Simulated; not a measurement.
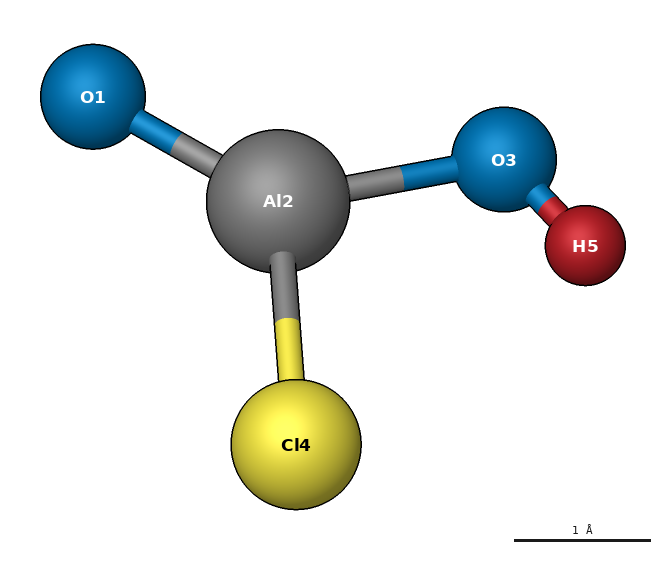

Numbered structure. State: charge −1, singlet. Computed geometry: PBE0-D4/def2-TZVPD optimisation. No frequency run is at hand to confirm it as a minimum.

Give these bond angles: O1–Al2–O3, O1–Al2–Cl4, O3–Al2–Cl4, Al2–O3–H5.

| angle | degrees |
| --- | --- |
| O1–Al2–O3 | 131.6 |
| O1–Al2–Cl4 | 125.8 |
| O3–Al2–Cl4 | 102.6 |
| Al2–O3–H5 | 112.9 |

Cost: the PBE0-D4/def2-TZVPD relaxation behind this (5 atoms in its input) took 35 s of wall time on 2 threads of Arm Neoverse V2. The host was shared, and the program was a development build.
